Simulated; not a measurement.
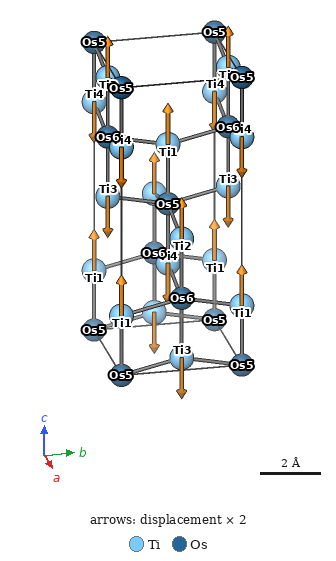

This is a relaxation of solid Ti₂Os (built on the anatase_141 type) (coarse preliminary run). The starting structure is drawn; orange arrows show the displacements (the part carried along by the change of the cell is left out), 2 times their true length.

Style: ball-and-stick. Shown: the conventional cell (2 times the calculation's cell), from a free direction. Lengths and directions refer to the drawn axes.

Case: anatase type (I4_1/amd, No. 141).

The calculation used DFT PBE, scalar-relativistic, plane waves, PAW. Set-up: plane-wave cutoff 420 eV; k-point mesh 6 × 6 × 6; occupations gaussian; smearing width 0.1 eV; no spin polarisation; cell and atoms relaxed; force threshold 0.04 eV/Å; at most 70 steps.

**Which element moves most?**

Titanium: up to 0.76 Å, against 0.00 Å for osmium.

**What happened in the run?**

The largest moves relative to the cell, 0.76 Å, are those of Ti1, Ti2, Ti3 and Ti4. Ti1 goes along +c. Os stays in place. The volume changes by +18.4 %, with a = b 4.130 → 4.975 Å (+20.5 %), c 10.381 → 8.467 Å (−18.4 %). Near-neighbour distances that change, for instance: Ti1–Ti3 4.061 → 2.825 Å, Ti1–Ti3 (another image) 2.671 → 3.818 Å, Ti1–Ti4 3.056 → 3.603 Å, Ti1–Os6 2.114 → 2.518 Å. New bonds form: Ti1–Ti3 (4.06 → 2.82 Å), Ti2–Ti4 (4.06 → 2.82 Å). Among the angles between lasting bonds that change: Os5–Ti4–Os6 102.3° → 81.1°, Ti1–Os5–Ti3 77.7° → 98.9°, Ti1–Os5–Ti2 102.3° → 81.1°. The space group stays I4_1/amd (No. 141). Over 13 accepted moves (15 points after the start) the energy falls by 14.255 eV per cell of the calculation. The largest force component goes from 4.4 to 0.0059 eV/Å. The pressure goes from 114.24 to 0.09 GPa. The SCF was repeated twice at an unchanged geometry on a basis and grid sized afresh for the cell, which shifted the energy by 0.233 eV per cell of the calculation at most.

Run time: the PBE cell relaxation behind this (6 atoms in its input) took 71 s of wall time on one thread of Intel Xeon 6975P-C (Granite Rapids), with a peak memory of 0.51 GiB. Launch command: `dft run input.yaml --threads 1 --pin off --max-ram 2560MiB --backend cpu --events-out ev --progress --plain --runs-dir out`. The host was shared with other jobs. The program was a development build.
